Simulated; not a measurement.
Single-point calculation of InSb

- system: InSb (F-43m, 2 atoms in the cell)
- method: DFT HSE06, scalar-relativistic, plane waves, PAW, no spin polarisation (unnamed code)

The structure was built on a prototype by a generator; it need not be a known phase.

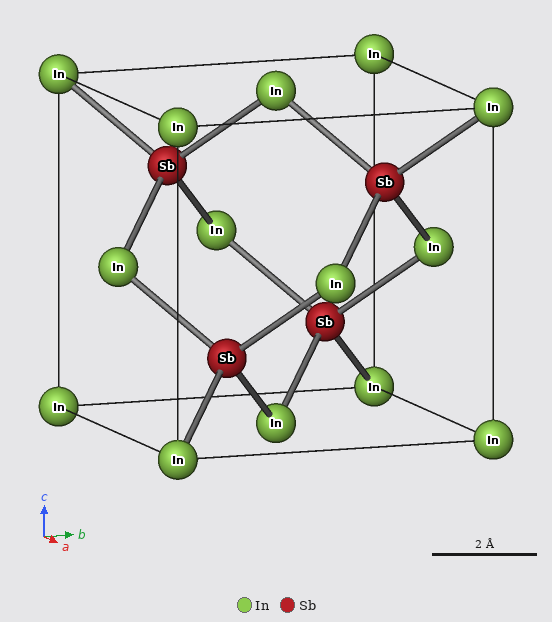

The structure (ball-and-stick view of the cell 4 times as large as that of the calculation, set on its symmetry axes, seen slightly off an axis).

## Input file
```yaml
crystal:
  lattice:
    - [0.0, 3.2599290538, 3.2599290538]
    - [3.2599290538, 0.0, 3.2599290538]
    - [3.2599290538, 3.2599290538, 0.0]
  atoms:
    - { symbol: In, position: [0.0, 0.0, 0.0] }
    - { symbol: Sb, position: [0.25, 0.25, 0.25] }
basis:
  ecutwfc: 420
kpoints:
  mp_grid: { grid: [4, 4, 4] }
  band_path:
    path:
      - [0.0, 0.0, 0.0]
      - [-0.5, -0.5, 0.0]
      - [-0.375, -0.375, 0.25]
      - [-0.375, 0.0, 0.375]
      - [0.0, 0.0, 0.5]
      - [-0.5, -0.25, 0.25]
    npoints: 1
hamiltonian:
  xc: hse06
scf:
  occupations: { method: gaussian, width: 0.1 }
  n_extra_bands: 4
output:
  eigenvalues: true
```

Run on 2 threads of Arm Neoverse V1, 24 GiB of memory available, shared host.

Launched with:
```bash
dft run input.yaml --threads 2 --pin off --max-ram 5120MiB --backend cpu --events-out ev --progress --plain --runs-dir out
```

## What the program printed
```
scf.n_extra_bands = 4 over 14 filled bands (N_el = 28.0): the run solves 18 bands
Engine: dft, aarch64-unknown-linux-gnu
Pseudopotentials: kind: paw
Pseudopotential: In, paw, valence charge 13, recommended cutoff 420 eV (normal), In.paw
Pseudopotential: Sb, paw, valence charge 15, recommended cutoff 420 eV (normal), Sb.paw
Functional definition: HSE06
  parameter a = 0.25
  parameter omega = 0.11/bohr
  exchange = pbe_x - a*pbe_x_sr(omega) + a*exact_x_sr(omega)
  correlation = pbe_c
Crystal: 2 atoms, lattice volume = 69.287 Å³
Basis set: ecut = 420 eV, 1363 PW (Γ)
Bands: 18, of which v1, the nominal top of the filled ones, is band 14 counted from 1 (13 counted from 0)
Symmetry: 24 space group operations
Space group: F-43m (ITA 216), of the structure as read, at distance tolerance 4.1e-5 Å
k-points: 8 of 64 (time reversal used)
Non-local potential: In, projectors of the file, l = 0: 2, l = 1: 2, l = 2: 2, l = 3: 2
Non-local potential: Sb, projectors of the file, l = 0: 2, l = 1: 2, l = 2: 2, l = 3: 2
PAW form: soft (Blöchl's): semilocal exchange-correlation on the pseudo side does not see the compensation charge
PAW frozen core: In, regenerated for the run's functional, and the local potential with it (the file was generated under x = pbe(κ = 0.804, μ = 0.2195149727645171), c = pbe(β = 0.06672455060314922))
PAW frozen core: Sb, regenerated for the run's functional, and the local potential with it (the file was generated under x = pbe(κ = 0.804, μ = 0.2195149727645171), c = pbe(β = 0.06672455060314922))
PAW one-centre angular grid: In, 590 points (default); XC on 64 Gauss nodes
PAW one-centre angular grid: Sb, 590 points (default); XC on 64 Gauss nodes
Initial density: superposition of atomic densities (neutral atoms: chi_scale 0, normalization atom), corrected by the library's trained network
Initial wavefunctions: pseudopotential atomic-orbital guess
Functional: x = pbe(κ = 0.804, μ = 0.2195149727645171), c = pbe(β = 0.06672455060314922), warm-up for x = pbe(κ = 0.804, μ = 0.2195149727645171) + 0.25 (exact − pbe) at short range (hse, ω = 0.20786987370883472 Å⁻¹), c = pbe(β = 0.06672455060314922); HSE06 as pw.x's `hse` composes it (authors' and Libxc's form: `xc: wpbeh`)
SCF iter   1: F=—  HF=-12082.418960 eV  |F-HF|=—  |Δ(HF+E_count)|=         —  Δρ=1.29e-3  dr2=1.91e-3  ethr=1.77e-3  ⟨swp⟩=6.6  Hψ=592  notcnv=0
preconditioner: auto → none  [insulator: Δε(μ)=0.487 eV  Ē_g=13.941 eV  σ=0.100 eV  W_gap=0.67  n_scr=14 (ndim 8)  ℏωp=18.9 eV  f_vac=0.116  D(μ)=0.48/eV (n_scr^D=0)]
iter 2 solved again at ethr=3.51e-7 eV; its pass at ethr=6.84e-6 eV (dr2=9.83e-5 eV) is discarded
SCF iter   2: F=—  HF=-12082.419506 eV  |F-HF|=—  |Δ(HF+E_count)|=   5.46e-4  Δρ=3.05e-4  dr2=9.85e-5  ethr=3.51e-7  ⟨swp⟩=3.0  Hψ=722  notcnv=0
SCF iter   3: F=—  HF=-12082.419564 eV  |F-HF|=—  |Δ(HF+E_count)|=   5.85e-5  Δρ=1.50e-4  dr2=1.05e-5  ethr=3.51e-7  ⟨swp⟩=3.9  Hψ=338  notcnv=0
SCF iter   4: F=—  HF=-12082.419639 eV  |F-HF|=—  |Δ(HF+E_count)|=   7.48e-5  Δρ=2.08e-5  dr2=2.85e-7  ethr=3.75e-8  ⟨swp⟩=3.1  Hψ=292  notcnv=0
SCF iter   5: F=—  HF=-12082.419641 eV  |F-HF|=—  |Δ(HF+E_count)|=   2.13e-6  Δρ=5.81e-6  dr2=2.29e-8  ethr=1.02e-9  ⟨swp⟩=4.6  Hψ=419  notcnv=0
SCF iter   6: F=—  HF=-12082.419641 eV  |F-HF|=—  |Δ(HF+E_count)|=   8.06e-8  Δρ=3.07e-6  dr2=5.10e-9  ethr=8.18e-11  ⟨swp⟩=4.4  Hψ=402  notcnv=0
SCF iter   7: F=-12082.419641 eV  HF=-12082.419641 eV  |F-HF|=4.37e-11  |Δ(HF+E_count)|=  5.46e-10  Δρ=7.34e-7  dr2=3.23e-10  ethr=1.82e-11  ⟨swp⟩=3.6  Hψ=334  notcnv=0
SCF 1 converged in 7 iterations: F = -12082.419641 eV  dr2 = 3.23e-10
  greatest PAW one-centre occupation: 0.995 electrons in one spin orbital (limit 2), on the Sb atom at site 1 (counted from 0), in its partial waves of l = 2
Initial density: handed on by an earlier stage of this run
Initial wavefunctions: those handed on with the density
Functional: x = pbe(κ = 0.804, μ = 0.2195149727645171) + 0.25 (exact − pbe) at short range (hse, ω = 0.20786987370883472 Å⁻¹), c = pbe(β = 0.06672455060314922); HSE06 as pw.x's `hse` composes it (authors' and Libxc's form: `xc: wpbeh`)
Exchange kernel: α = 0.2500, screened, ω = 0.2079 Å⁻¹, Wigner–Seitz truncation, v(0) = 1040.5262 eV·Å³, q-mesh 4×4×4, nearest image of the exchange supercell L = 18.44 Å, pair-density grid 18×18×18, without the augmentation charges, whose exchange is taken in its separable form by FFT convolution over the k-point mesh (sized by the pseudopotential files, 27×27×27 at the most), smooth part of the exact exchange by density-matrix convolution
Frozen-core exchange: fock
iter 1 solved again at ethr=4.32e-5 eV; its pass at ethr=1.00e-1 eV (dr2=1.21e-2 eV) is discarded
SCF iter   1: F=—  HF=-12090.761951 eV  |F-HF|=—  |Δ(HF+E_count)|=         —  Δρ=5.63e-3  dr2=1.24e-2  ethr=4.32e-5  ⟨swp⟩=5.0  Hψ=811  notcnv=0
preconditioner: auto → none  [insulator: Δε(μ)=0.267 eV  Ē_g=15.810 eV  σ=0.100 eV  W_gap=0.93  n_scr=14 (ndim 8)  ℏωp=18.9 eV  f_vac=0.113  D(μ)=0.10/eV (n_scr^D=0)]
SCF iter   2: F=—  HF=-12090.759684 eV  |F-HF|=—  |Δ(HF+E_count)|=   2.27e-3  Δρ=2.06e-3  dr2=2.78e-3  ethr=4.03e-5  ⟨swp⟩=2.0  Hψ=257  notcnv=0
SCF iter   3: F=—  HF=-12090.769209 eV  |F-HF|=—  |Δ(HF+E_count)|=   9.52e-3  Δρ=1.14e-3  dr2=5.57e-4  ethr=4.95e-6  ⟨swp⟩=4.1  Hψ=320  notcnv=0
SCF iter   4: F=—  HF=-12090.769135 eV  |F-HF|=—  |Δ(HF+E_count)|=   7.34e-5  Δρ=1.36e-4  dr2=2.55e-5  ethr=1.67e-6  ⟨swp⟩=2.4  Hψ=260  notcnv=0
SCF iter   5: F=-12090.769286 eV  HF=-12090.769287 eV  |F-HF|=1.20e-6  |Δ(HF+E_count)|=   1.51e-4  Δρ=1.15e-4  dr2=4.96e-6  ethr=2.14e-8  ⟨swp⟩=4.4  Hψ=550  notcnv=0
SCF 2 stopped early in 5 iterations: F = -12090.769286 eV  dr2 = 4.96e-6
hybrid outer 1: dexx = +1.083e-2 eV, tail = 4.57e-5 eV
Exchange kernel: α = 0.2500, screened, ω = 0.2079 Å⁻¹, Wigner–Seitz truncation, v(0) = 1040.5262 eV·Å³, q-mesh 4×4×4, nearest image of the exchange supercell L = 18.44 Å, pair-density grid 18×18×18, without the augmentation charges, whose exchange is taken in its separable form by FFT convolution over the k-point mesh (sized by the pseudopotential files, 27×27×27 at the most), smooth part of the exact exchange by density-matrix convolution
Frozen-core exchange: fock
SCF iter   1: F=—  HF=-12090.769151 eV  |F-HF|=—  |Δ(HF+E_count)|=         —  Δρ=3.32e-5  dr2=8.26e-7  ethr=8.16e-7  ⟨swp⟩=3.1  Hψ=314  notcnv=0
preconditioner: auto → none  [insulator: Δε(μ)=0.414 eV  Ē_g=15.804 eV  σ=0.100 eV  W_gap=1.00  n_scr=14 (ndim 8)  ℏωp=18.9 eV  f_vac=0.113  D(μ)=0.01/eV (n_scr^D=0)]
SCF iter   2: F=—  HF=-12090.769151 eV  |F-HF|=—  |Δ(HF+E_count)|=   8.36e-7  Δρ=1.69e-5  dr2=2.40e-7  ethr=2.77e-9  ⟨swp⟩=4.2  Hψ=422  notcnv=0
SCF iter   3: F=-12090.769151 eV  HF=-12090.769151 eV  |F-HF|=7.49e-9  |Δ(HF+E_count)|=   4.78e-8  Δρ=8.10e-6  dr2=3.81e-8  ethr=7.84e-10  ⟨swp⟩=3.0  Hψ=282  notcnv=0
SCF 3 converged in 3 iterations: F = -12090.769151 eV  dr2 = 3.81e-8
```

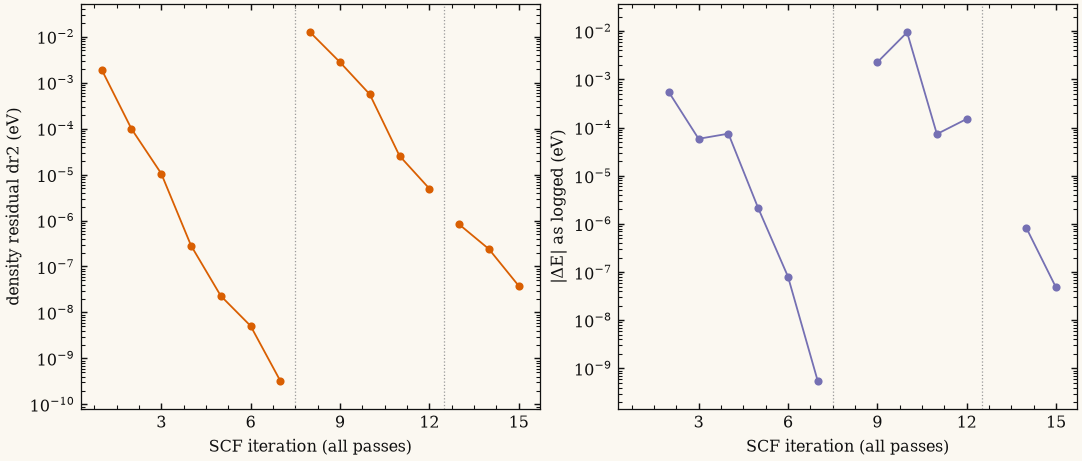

Convergence of the self-consistent field: density residual dr2 and size of the energy change against the SCF iteration. The run starts with a semilocal functional; after that each stretch between dotted lines is one SCF of the hybrid functional between two exact rebuilds of the exchange operator by the outer loop. Early passes are stopped at a loose threshold. The passes take 7, 5 and 3 iterations.

```
hybrid outer 2: dexx = +4.433e-7 eV, tail = 8.55e-8 eV, Δε = 1.89e-3 eV (about 1.62e-4 eV left of the loop's levels)
NSCF: frozen V_eff on 6 k-points
hybrid SCF converged: 2 outer / 8 inner (+7 warm-up), last move |dexx| = 4.43e-7 eV, tail = 8.55e-8 eV
Stability not checked: this state was not tested for a lower state beside it, because the functional holds exact exchange (a hybrid, or Hartree-Fock), whose exchange loop this test does not read (fock_operator; see scf.lower_state_search)
Free energy (F): -12090.769151 eV
Frozen-core exchange: fock
Harris-Foulkes:  -12090.769151 eV  (|F-HF|=7.49e-9)
Internal energy: -12090.769110 eV  (E = F + TS)
E sigma→0 (E₀):  -12090.769130 eV
Entropy (-TS):   -0.000042 eV (-0.021 meV/atom)
Fermi energy:    7.037092 eV
--- Per-component energies (eV) ---
  E_band       = -318.566812
  E_kinetic    = 450.647875
  E_local      = -3226.771721  (includes V_loc(G=0)·N_el)
  E_nonlocal   = 730.133890
  E_hartree    = 1390.852162
  E_xc         = -281.607656
  E_vxc        = -156.408744  (∫ρ·V_xc dr)
  E_exx        = -72.986648  (= α·E_x^exact, valence–valence)
  E_paw        = -8741.369690  (= ΣΔE_a)
  E_vpaw       = -751.897301  (= ΣTr[D̂ρ^β])
  E_aug_tail   = 0.000025  (compensation charges beyond the density's cutoff)
  E_ewald      = -2340.203887
  E_core_change = 0.536539  (= ΣΔE_core)
  E_smearing   = -0.000042  (= −TS)
  E_closure    = -0.000000  (closes the sum)
  Σ components = -12090.769151   (vs F -12090.769151, Δ=0.00e0)
--- Band table (eV; the first three rows and the last of 8) ---
  k-point 0: bands = ["-23.9005", "-23.9005", "-23.9005", "-23.8817", "-23.8817", "-9.6102", "-9.6102", "-9.6102", "-9.5232", "-9.5232", "-4.8143", "6.8182", "6.8182", "6.8182", "7.2318", "10.4188", "10.4188", "10.4188"]
  k-point 1: bands = ["-23.9004", "-23.9000", "-23.9000", "-23.8814", "-23.8814", "-9.6297", "-9.6000", "-9.6000", "-9.5238", "-9.5238", "-4.2314", "3.0440", "6.1996", "6.1996", "8.2729", "11.1906", "11.1906", "12.2693"]
  k-point 2: bands = ["-23.9003", "-23.8995", "-23.8995", "-23.8811", "-23.8811", "-9.6489", "-9.5914", "-9.5914", "-9.5226", "-9.5226", "-3.3350", "0.8218", "5.7598", "5.7598", "7.9294", "11.3011", "11.3011", "13.6565"]
  k-point 7: bands = ["-23.9002", "-23.9000", "-23.8984", "-23.8814", "-23.8804", "-9.6687", "-9.5801", "-9.5704", "-9.5319", "-9.5227", "-2.6319", "0.6194", "3.8111", "3.9656", "11.0489", "11.4245", "11.7969", "12.4409"]
```

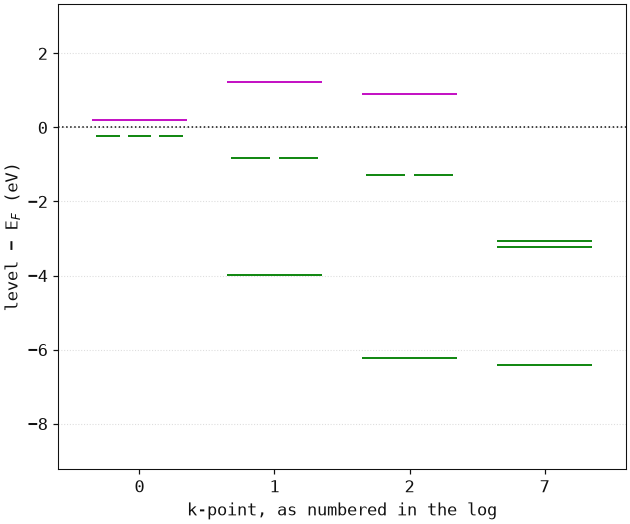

Kohn–Sham levels near the Fermi level (dotted) at the few k-points that the log prints; levels within 0.02 eV of each other stand side by side. Among these points the highest filled and lowest empty levels are 0.41 eV apart, which is the gap on the mesh.

## Key numbers

| quantity | value |
| --- | --- |
| outcome | converged |
| space group (tolerance 0.01 Å) | F-43m (216) |
| electrons treated | 28 |
| free energy | −12090.7692 eV |
| Fermi energy | 7.037 eV |
| gap on the k-point mesh | 0.41 eV |
| gap on the band path | 0.41 eV |
| wall time | 25 s (CPU time 49 s) |
| peak memory | 0.95 GiB |
